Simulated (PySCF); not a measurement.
C₃H₃ClO₂Si (SMILES O=C=C(C=O)[SiH2]Cl)

```xyz
10

O     2.3972   -1.3829   -0.8923
C     1.5499   -0.6668   -0.5616
C     0.5387    0.0532   -0.1922
C     0.4980    1.4739    0.0470
O    -0.5111    2.0454    0.3852
Si   -1.1749   -0.7416    0.1303
Cl   -1.4712   -0.7522    2.1036
H     1.4476    2.0147   -0.0971
H    -2.1476    0.0735   -0.5765
H    -1.1176   -2.1125   -0.3689
```

Geometry: GFN2-xTB.

Level of theory: PBE0/pcSseg-1, SCF density, gas phase, non-relativistic (PySCF 2.14.0).

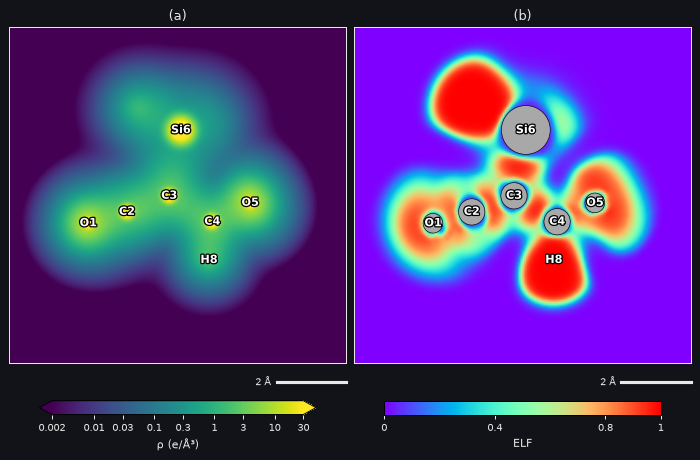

Figure 1. (a) electron density; (b) ELF on the plane of atoms C4, C3 and Si6. Grey discs cover the atomic cores in the ELF map.

> Describe what can be read from this map.

The section cuts through O, C, Si and H sites. C–O (1.16 Å): ρ is about 3.7 e/Å³ halfway; the ELF peaks at about 0.85 between the atoms; a short, multiple covalent bond. C–C (1.30 Å): ρ is about 2.3 e/Å³ halfway; the ELF peaks at about 0.90 between the atoms: a short, multiple covalent bond. C–Si (1.92 Å): the density is about 0.83 e/Å³ at the midpoint; the ELF peaks at about 0.95 between the atoms (a shared electron pair). C–H (1.10 Å): the density is about 2 e/Å³ at the midpoint; the ELF climbs to about 1 towards the hydrogen, as it does in any bond to H (an ordinary covalent bond to hydrogen). C–O (1.21 Å): ρ at the midpoint is about 3.3 e/Å³; the ELF peaks at about 0.85 between the atoms; a multiple bond. The ELF also peaks beside O1 and O5, away from the bonds: lone-pair regions.

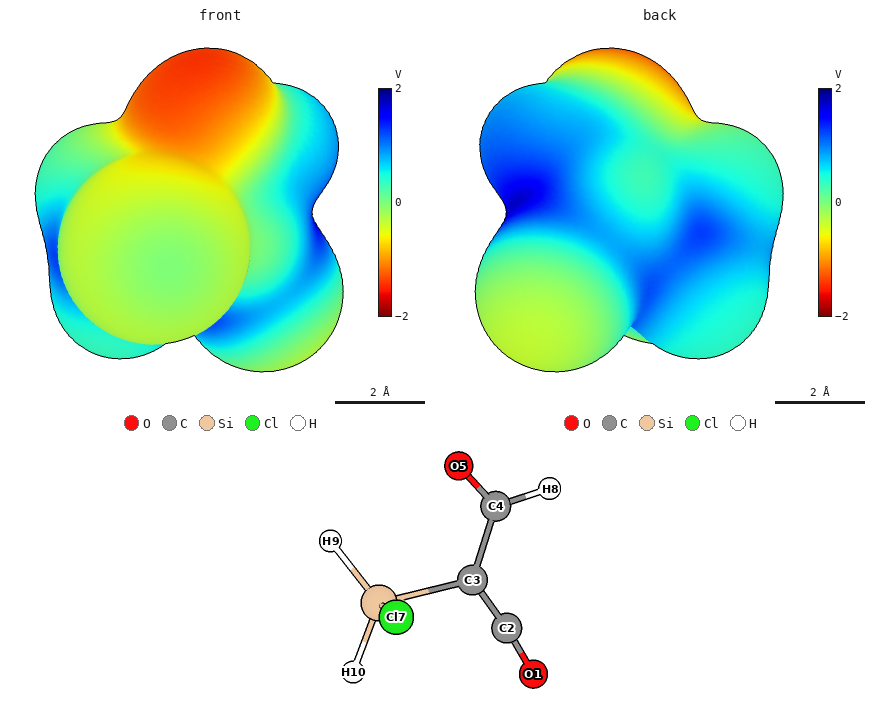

Figure 2. The electrostatic potential painted on the density surface at 0.001 e/bohr³, seen from the front and from behind; red is negative and blue positive. The bare structure is drawn below in the same view.

> Where is the surface potential most negative and most positive?

The most negative region (about −1.4 V) lies over O5, the most positive (about +1.7 V) over C2. O5 is a likely acceptor of a hydrogen bond.

Timing: the PBE0/pcSseg-1 NMR shielding run behind this (10 atoms in its input) needed 37 s (wall time) on one thread of Arm Neoverse N1, with a peak memory of 0.7 GiB. The host was shared, so the time is rough.
